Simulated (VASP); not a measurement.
# ZrB2: structure and properties in VASP, part 4 of 5

Aim: relax ZrB2, then compute properties on the relaxed cell. The start is a cell from a database of measured crystal structures.

VASP 6.6.1, plane waves and PAW; the level of theory is named at each step.

So far. Step 5 (Bands along the symmetry lines (PBEsol)): Of the bands kept, 2 cross the Fermi level on this path. Step 6 (Density of states (PBEsol)): The finer mesh and the other smearing move the Fermi level by -0.02 eV from the 8×8×6 run, a small shift, which tests the Fermi level alone. Of the states within 0.3 eV of the Fermi level, the largest shares in the PAW spheres are Zr d 50 % and B p 16 %. The relaxed cell has a = 3.156, c = 3.509 Å (conventional setting).

### 7. Vibrations at Γ (PBEsol)

Level of this step: PBEsol; plane waves and PAW (Zr_sv, B) (VASP).

Zone-centre modes test whether the atoms sit at a minimum within this cell. IBRION = 8 takes the force constants from linear response, which needs tightly converged orbitals.

File INCAR:

```
SYSTEM = ZrB2
PREC = Accurate
ENCUT = 420
EDIFF = 1E-08
NELM = 100
ISMEAR = 1
SIGMA = 0.2
LREAL = .FALSE.
ALGO = Normal
GGA = PS
NBANDS = 15
LASPH = .TRUE.
LORBIT = 11
LWAVE = .FALSE.
LCHARG = .FALSE.
KPAR = 2
IBRION = 8
ISIF = 2
```

File POSCAR:

```
ZrB2
1.0
    3.1560508710      0.0000000000      0.0000000000
   -1.5780254355      2.7332202300      0.0000000000
    0.0000000000      0.0000000000      3.5085785145
Zr B
1 2
Direct
    0.0000000000      0.0000000000      0.0000000000
    0.3333333333      0.6666666667      0.5000000000
    0.6666666667      0.3333333333      0.5000000000
```

File KPOINTS:

```
Automatic mesh
0
Gamma
14 14 11
0 0 0
```

Potentials, in the order of the species: Zr_sv and B (PBE family, release 64).

The run is started by

```sh
$ mpirun -np 2 vasp_std
```

Log:

```text
[... set-up lines as in an earlier step ...]
 entering main loop
       N       E                     dE             d eps       ncg     rms          rms(c)
DAV:   1     0.847519730690E+02    0.84752E+02   -0.86473E+03  4360   0.102E+03
DAV:   2    -0.254737428209E+02   -0.11023E+03   -0.10678E+03  5462   0.276E+02
DAV:   3    -0.289201920907E+02   -0.34464E+01   -0.34318E+01  6864   0.420E+01
DAV:   4    -0.289661098506E+02   -0.45918E-01   -0.45913E-01  4952   0.473E+00
DAV:   5    -0.289675221872E+02   -0.14123E-02   -0.14123E-02  6750   0.518E-01    0.230E+01
DAV:   6    -0.264524466780E+02    0.25151E+01   -0.58524E+00  5367   0.168E+01    0.952E+00
DAV:   7    -0.264043947681E+02    0.48052E-01   -0.69657E-01  6294   0.529E+00    0.335E+00
DAV:   8    -0.264046546047E+02   -0.25984E-03   -0.10069E-01  5186   0.268E+00    0.517E-01
DAV:   9    -0.264008715744E+02    0.37830E-02   -0.20672E-02  5332   0.110E+00    0.201E-01
DAV:  10    -0.264005424754E+02    0.32910E-03   -0.14469E-03  5064   0.360E-01    0.398E-02
DAV:  11    -0.264005463301E+02   -0.38547E-05   -0.67268E-05  6179   0.754E-02    0.118E-02
DAV:  12    -0.264005445563E+02    0.17738E-05   -0.28976E-06  5554   0.119E-02    0.549E-03
DAV:  13    -0.264005443153E+02    0.24095E-06   -0.58217E-07  6585   0.594E-03    0.192E-03
DAV:  14    -0.264005442615E+02    0.53808E-07   -0.33960E-08  4646   0.184E-03    0.477E-04
DAV:  15    -0.264005442230E+02    0.38529E-07   -0.43081E-09  2573   0.574E-04    0.121E-04
DAV:  16    -0.264005442190E+02    0.39779E-08   -0.10630E-09  2335   0.256E-04
   1 F= -.26400544E+02 E0= -.26400384E+02  d E =-.481289E-03
 Linear response reoptimize wavefunctions to high precision
DAV:   1    -0.264005442184E+02    0.63824E-09   -0.35160E-10  3161   0.123E-04
DAV:   2    -0.264005442184E+02   -0.33879E-10   -0.12975E-10  2251   0.596E-05
 Linear response DOF=           4
 Linear response progress:
  Degree of freedom:   1/  4
       N       E                     dE             d eps       ncg     rms          rms(c)
RMM:   1    -0.684686071149E+00   -0.68469E+00    0.29930E+00 11785   0.149E+01
RMM:   2    -0.628452575741E+00    0.56233E-01   -0.18682E-01 16276   0.280E+00    0.176E-01
RMM:   3    -0.629776152735E+00   -0.13236E-02   -0.32432E-02 19649   0.865E-01    0.564E-02
RMM:   4    -0.631354365698E+00   -0.15782E-02   -0.54925E-03 24166   0.301E-01    0.308E-02
RMM:   5    -0.631834248949E+00   -0.47988E-03   -0.98396E-04 24214   0.115E-01    0.186E-02
RMM:   6    -0.631816177507E+00    0.18071E-04   -0.13873E-04 24308   0.507E-02    0.304E-03
RMM:   7    -0.631790336960E+00    0.25841E-04   -0.36891E-05 25406   0.238E-02    0.344E-03
RMM:   8    -0.631782983402E+00    0.73536E-05   -0.30085E-05 25416   0.133E-02    0.905E-04
RMM:   9    -0.631786794103E+00   -0.38107E-05   -0.35744E-06 26032   0.790E-03    0.904E-05
RMM:  10    -0.631788086700E+00   -0.12926E-05   -0.47049E-06 26713   0.502E-03    0.153E-04
RMM:  11    -0.631788617479E+00   -0.53078E-06   -0.30486E-06 26926   0.353E-03    0.190E-04
RMM:  12    -0.631785984066E+00    0.26334E-05   -0.23958E-06 25723   0.269E-03    0.194E-04
RMM:  13    -0.631785198075E+00    0.78599E-06   -0.16098E-06 26311   0.210E-03    0.274E-04
RMM:  14    -0.631788555684E+00   -0.33576E-05   -0.14282E-06 23086   0.181E-03    0.147E-04
RMM:  15    -0.631792035644E+00   -0.34800E-05   -0.93094E-07 24147   0.146E-03    0.100E-04
RMM:  16    -0.631795658889E+00   -0.36232E-05   -0.73730E-07 23371   0.124E-03    0.102E-04
RMM:  17    -0.631797782885E+00   -0.21240E-05   -0.53538E-07 24456   0.102E-03    0.110E-04
RMM:  18    -0.631798358173E+00   -0.57529E-06   -0.40346E-07 24845   0.830E-04    0.759E-05
RMM:  19    -0.631797892561E+00    0.46561E-06   -0.30960E-07 22879   0.730E-04    0.283E-05
RMM:  20    -0.631797454972E+00    0.43759E-06   -0.23191E-07 24577   0.623E-04    0.116E-05
RMM:  21    -0.631797627832E+00   -0.17286E-06   -0.18155E-07 25613   0.525E-04    0.118E-05
RMM:  22    -0.631797349126E+00    0.27871E-06   -0.12741E-07 24066   0.462E-04    0.312E-05
RMM:  23    -0.631797626904E+00   -0.27778E-06   -0.10410E-07 22259   0.405E-04    0.311E-05
RMM:  24    -0.631798234622E+00   -0.60772E-06   -0.67339E-08 24569   0.373E-04    0.165E-05
RMM:  25    -0.631798666910E+00   -0.43229E-06   -0.43969E-08 24022   0.327E-04    0.933E-06
RMM:  26    -0.631798853746E+00   -0.18684E-06   -0.33203E-08 24369   0.284E-04    0.985E-06
RMM:  27    -0.631799306013E+00   -0.45227E-06   -0.16669E-08 24936   0.264E-04    0.110E-06
RMM:  28    -0.631799206791E+00    0.99222E-07   -0.60045E-09 21618   0.226E-04    0.730E-06
RMM:  29    -0.631799356889E+00   -0.15010E-06   -0.21954E-09 22880   0.204E-04    0.649E-06
RMM:  30    -0.631799355656E+00    0.12330E-08    0.43797E-09 22586   0.181E-04    0.988E-06
 first order change of Fermi-energy   0.93021E-04
 force on displaced ion       1 direction 1 : -13.681  -0.000   0.000
 Linear response progress:
  Degree of freedom:   2/  4
       N       E                     dE             d eps       ncg     rms          rms(c)
RMM:   1    -0.759884769433E+00   -0.75988E+00    0.26800E+00  5019   0.147E+01
RMM:   2    -0.703051933858E+00    0.56833E-01   -0.16615E-01  6759   0.267E+00    0.200E-01
RMM:   3    -0.706179406848E+00   -0.31275E-02   -0.36076E-02  8006   0.810E-01    0.639E-02
RMM:   4    -0.708511302067E+00   -0.23319E-02   -0.64519E-03  9240   0.281E-01    0.367E-02
RMM:   5    -0.708806229401E+00   -0.29493E-03   -0.11405E-03  9751   0.106E-01    0.253E-02
RMM:   6    -0.708632970661E+00    0.17326E-03   -0.12726E-04  9648   0.494E-02    0.607E-03
RMM:   7    -0.708694961761E+00   -0.61991E-04   -0.41316E-05  9799   0.218E-02    0.288E-03
RMM:   8    -0.708690637187E+00    0.43246E-05   -0.22441E-05 10235   0.112E-02    0.845E-04
RMM:   9    -0.708694958132E+00   -0.43209E-05   -0.14971E-05 10493   0.651E-03    0.681E-04
RMM:  10    -0.708696331564E+00   -0.13734E-05   -0.89081E-06 10335   0.457E-03    0.152E-04
RMM:  11    -0.708696902999E+00   -0.57143E-06   -0.81583E-06 10477   0.313E-03    0.412E-05
RMM:  12    -0.708697497989E+00   -0.59499E-06   -0.73578E-06 10981   0.231E-03    0.610E-05
RMM:  13    -0.708696625611E+00    0.87238E-06   -0.53055E-06 10308   0.177E-03    0.118E-04
RMM:  14    -0.708698874194E+00   -0.22486E-05   -0.44659E-06  9861   0.145E-03    0.379E-05
RMM:  15    -0.708699474797E+00   -0.60060E-06   -0.34625E-06 10812   0.112E-03    0.375E-05
RMM:  16    -0.708699137731E+00    0.33707E-06   -0.27216E-06  9987   0.900E-04    0.518E-05
RMM:  17    -0.708699325414E+00   -0.18768E-06   -0.21875E-06 10291   0.744E-04    0.613E-05
RMM:  18    -0.708699274301E+00    0.51113E-07   -0.17297E-06 10457   0.604E-04    0.691E-05
RMM:  19    -0.708699159921E+00    0.11438E-06   -0.14240E-06  9931   0.503E-04    0.787E-05
RMM:  20    -0.708699609394E+00   -0.44947E-06   -0.11383E-06  9193   0.434E-04    0.758E-05
RMM:  21    -0.708699785372E+00   -0.17598E-06   -0.95729E-07 10046   0.358E-04    0.761E-05
 first order change of Fermi-energy   0.31060E-03
 force on displaced ion       1 direction 3 :   0.000   0.000 -14.925
 Linear response progress:
  Degree of freedom:   3/  4
       N       E                     dE             d eps       ncg     rms          rms(c)
RMM:   1    -0.477626552100E-01   -0.47763E-01   -0.25134E-02 43952   0.103E+00
RMM:   2    -0.426017230286E-01    0.51609E-02   -0.22604E-03 35898   0.248E-01    0.141E-01
RMM:   3    -0.425618440903E-01    0.39879E-04   -0.66901E-04 34253   0.124E-01    0.704E-02
RMM:   4    -0.430155898761E-01   -0.45375E-03   -0.41777E-04 33576   0.976E-02    0.834E-03
RMM:   5    -0.430177244453E-01   -0.21346E-05   -0.50590E-05 40319   0.279E-02    0.230E-03
RMM:   6    -0.430195637524E-01   -0.18393E-05   -0.99757E-06 43327   0.993E-03    0.120E-03
RMM:   7    -0.430159660652E-01    0.35977E-05   -0.16610E-06 42911   0.466E-03    0.288E-04
RMM:   8    -0.430179444492E-01   -0.19784E-05   -0.37837E-07 44959   0.215E-03    0.152E-04
RMM:   9    -0.430175176122E-01    0.42684E-06    0.84991E-08 45785   0.997E-04    0.343E-05
RMM:  10    -0.430176923028E-01   -0.17469E-06   -0.91798E-08 45123   0.483E-04    0.254E-05
RMM:  11    -0.430175708323E-01    0.12147E-06    0.29546E-08 45585   0.242E-04    0.759E-06
RMM:  12    -0.430175631750E-01    0.76573E-08   -0.34894E-08 46289   0.121E-04    0.519E-06
 first order change of Fermi-energy   0.23663E-04
 force on displaced ion       2 direction 1 : -15.738   0.000   0.000
 Linear response progress:
  Degree of freedom:   4/  4
       N       E                     dE             d eps       ncg     rms          rms(c)
RMM:   1    -0.471170534135E-01   -0.47117E-01   -0.33776E-03 15993   0.109E+00
RMM:   2    -0.443785959176E-01    0.27385E-02   -0.18759E-03 12863   0.243E-01    0.115E-01
RMM:   3    -0.443349380370E-01    0.43658E-04   -0.86907E-04 12596   0.140E-01    0.532E-02
RMM:   4    -0.446978626549E-01   -0.36292E-03   -0.33529E-04 13285   0.884E-02    0.119E-02
RMM:   5    -0.447622033854E-01   -0.64341E-04   -0.53380E-05 14514   0.334E-02    0.380E-03
RMM:   6    -0.447717787375E-01   -0.95754E-05   -0.12305E-05 15287   0.131E-02    0.774E-04
RMM:   7    -0.447652678450E-01    0.65109E-05   -0.33844E-06 15633   0.567E-03    0.248E-04
RMM:   8    -0.447660373274E-01   -0.76948E-06   -0.14654E-06 15640   0.273E-03    0.134E-04
RMM:   9    -0.447651790315E-01    0.85830E-06   -0.15359E-06 15589   0.140E-03    0.913E-05
RMM:  10    -0.447656502668E-01   -0.47124E-06   -0.66881E-07 15894   0.749E-04    0.975E-06
RMM:  11    -0.447656570126E-01   -0.67458E-08   -0.43515E-07 16880   0.369E-04    0.112E-05
RMM:  12    -0.447656524280E-01    0.45845E-08   -0.17490E-07 16541   0.185E-04    0.677E-06
RMM:  13    -0.447656386097E-01    0.13818E-07   -0.10260E-07 16456   0.960E-05    0.439E-06
RMM:  14    -0.447656519610E-01   -0.13351E-07   -0.38229E-08 16506   0.502E-05    0.332E-06
RMM:  15    -0.447656521239E-01   -0.16296E-09   -0.19524E-08 16075   0.275E-05    0.166E-06
 first order change of Fermi-energy  -0.99194E-04
 force on displaced ion       2 direction 3 :  -0.000   0.000 -10.210
 Linear response finished
```

Run time: 6.1 min. Hardware: 2 MPI ranks of AMD EPYC 9R45, shared host; peak memory 0.96 GiB; 12 min of CPU time.

OUTCAR, selected parts (step 7):

```text
   k-points           NKPTS =    144   k-points in BZ     NKDIM =    144   number of bands    NBANDS=     15

   NELECT =      18.0000    total number of electrons

  Total        0.0175183      0.0175183     -0.0060416      0.0000000     -0.0000000      0.0000000
  in kB        0.9273699      0.9273699     -0.3198269      0.0000000     -0.0000000      0.0000000
  external PRESSURE =       0.5116376 kB  Pullay stress =       0.0000000 kB

 POSITION                                       TOTAL-FORCE (eV/Angst)
 -----------------------------------------------------------------------------------
      0.00000      0.00000      0.00000        -0.000000      0.000000      0.000000
     -0.00000      1.82215      1.75429         0.000000      0.000000      0.000000
      1.57803      0.91107      1.75429         0.000000      0.000000      0.000000
 -----------------------------------------------------------------------------------
    total drift:                               -0.000000      0.000000      0.000000

 Eigenvectors and eigenvalues of the dynamical matrix
 ----------------------------------------------------

   1 f  =   23.600812 THz   148.288272 2PiTHz  787.238334 cm-1    97.605070 meV
             X         Y         Z           dx          dy          dz
      0.000000  0.000000  0.000000    -0.000000   -0.000000   -0.000000
     -0.000000  1.822147  1.754289     0.000001    0.707107    0.000000
      1.578025  0.911073  1.754289    -0.000001   -0.707107    0.000000

   2 f  =   23.600812 THz   148.288272 2PiTHz  787.238334 cm-1    97.605070 meV
             X         Y         Z           dx          dy          dz
      0.000000  0.000000  0.000000     0.000000    0.000000    0.000000
     -0.000000  1.822147  1.754289    -0.707107    0.000001   -0.000000
      1.578025  0.911073  1.754289     0.707107   -0.000001    0.000000

   3 f  =   17.118777 THz   107.560448 2PiTHz  571.020938 cm-1    70.797541 meV
             X         Y         Z           dx          dy          dz
      0.000000  0.000000  0.000000     0.000000   -0.000000    0.000000
     -0.000000  1.822147  1.754289    -0.000000    0.000000   -0.707107
      1.578025  0.911073  1.754289    -0.000000   -0.000000    0.707107

   4 f  =   14.442222 THz    90.743158 2PiTHz  481.740674 cm-1    59.728204 meV
             X         Y         Z           dx          dy          dz
      0.000000  0.000000  0.000000    -0.000000    0.000000   -0.437850
     -0.000000  1.822147  1.754289     0.000000    0.000000    0.635723
      1.578025  0.911073  1.754289     0.000000    0.000000    0.635723

   5 f  =   13.827675 THz    86.881847 2PiTHz  461.241603 cm-1    57.186645 meV
             X         Y         Z           dx          dy          dz
      0.000000  0.000000  0.000000    -0.000000    0.437830   -0.000000
     -0.000000  1.822147  1.754289     0.000000   -0.635730    0.000000
      1.578025  0.911073  1.754289     0.000000   -0.635730    0.000000

   6 f  =   13.827675 THz    86.881847 2PiTHz  461.241603 cm-1    57.186645 meV
             X         Y         Z           dx          dy          dz
      0.000000  0.000000  0.000000     0.437830    0.000000    0.000000
     -0.000000  1.822147  1.754289    -0.635730   -0.000000   -0.000000
      1.578025  0.911073  1.754289    -0.635730   -0.000000    0.000000

   7 f/i=    0.001557 THz     0.009782 2PiTHz    0.051931 cm-1     0.006439 meV
             X         Y         Z           dx          dy          dz
      0.000000  0.000000  0.000000     0.487287   -0.755550    0.000000
     -0.000000  1.822147  1.754289     0.167798   -0.260175    0.000000
      1.578025  0.911073  1.754289     0.167798   -0.260175    0.000000

   8 f/i=    0.001557 THz     0.009782 2PiTHz    0.051931 cm-1     0.006439 meV
             X         Y         Z           dx          dy          dz
      0.000000  0.000000  0.000000    -0.755550   -0.487287    0.000000
     -0.000000  1.822147  1.754289    -0.260175   -0.167798    0.000000
      1.578025  0.911073  1.754289    -0.260175   -0.167798    0.000000

   9 f/i=    0.001953 THz     0.012270 2PiTHz    0.065141 cm-1     0.008076 meV
             X         Y         Z           dx          dy          dz
      0.000000  0.000000  0.000000    -0.000000   -0.000000   -0.899048
     -0.000000  1.822147  1.754289    -0.000000    0.000000   -0.309607
      1.578025  0.911073  1.754289    -0.000000    0.000000   -0.309607

 ELASTIC MODULI CONTR FROM IONIC RELAXATION (kBar)
 Direction    XX          YY          ZZ          XY          YZ          ZX
 --------------------------------------------------------------------------------
 XX          -8.8624      8.8624      0.0000     -0.0000     -0.0000      0.0000
 YY           8.8624     -8.8624      0.0000      0.0000      0.0000      0.0000
 ZZ           0.0000      0.0000      0.0000      0.0000      0.0000      0.0000
 XY          -0.0000      0.0000      0.0000     -8.8624      0.0000      0.0000
 YZ          -0.0000      0.0000      0.0000      0.0000     -0.0000      0.0000
 ZX           0.0000      0.0000      0.0000      0.0000      0.0000      0.0000
 --------------------------------------------------------------------------------

[... 6 parts as in an earlier step ...]

[... 4 further parts left out ...]
```

Energies printed during the response cycles are not total energies of the cell.

This step gave:

```yaml
bands: 15
irreducible_k_points: 144
pressure_of_the_cell: 0.05116 GPa
largest_force_of_the_cell: 0 eV/Å
fermi_energy: 10.61 eV
```

The modes at Γ (shares of kinetic energy by element, %):

| mode | frequency (cm⁻¹) | symmetry | Zr % | B % |
| --- | --- | --- | --- | --- |
| 1 | -0.1 | acoustic | 81 | 19 |
| 2 | -0.1 | acoustic | 81 | 19 |
| 3 | -0.1 | acoustic | 81 | 19 |
| 4 | 461.2 | E1u | 19 | 81 |
| 5 | 461.2 | E1u | 19 | 81 |
| 6 | 481.7 | A2u | 19 | 81 |
| 7 | 571.0 | Bg | 0 | 100 |
| 8 | 787.2 | E2g | 0 | 100 |
| 9 | 787.2 | E2g | 0 | 100 |

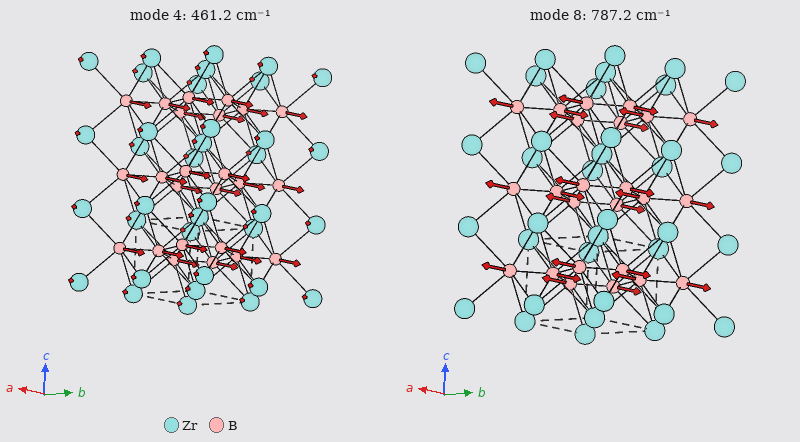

Displacement patterns of modes 4 and 8 at Γ; arrows are exaggerated. 2×2×3 cells are drawn. Some periodic images of atoms are drawn too.

The three acoustic modes lie within 0.1 cm⁻¹ of zero, and all others are real. By the characters of their eigenvectors the optical modes sort into (cm⁻¹) Raman active: E2g 787; infrared active: E1u 461, A2u 482; silent: Bg 571. B labels carry no number here, since it depends on the setting of the axes. With a centre of inversion no mode is active in both.

(Continued in part 5 of 5.)

[Lines on the potential files, build, host, timing and source positions are cut from VASP's logs without a mark.]

[Logs are printed without paths, hosts, clocks, repeated set-up lines and the standing remarks that a program may print on its own settings, such as how far it seeks lower states.]

[Hosts, paths, dates, database ids (printed as entryN), source tags and the programs' standing remarks are cut or masked in the printed files.]

[A measured line is paired with the nearest computed mode of its activity, which favours agreement.]

[In band tables of VASP the shares of atoms and orbitals are scaled to a sum of 1 inside the atoms' spheres.]
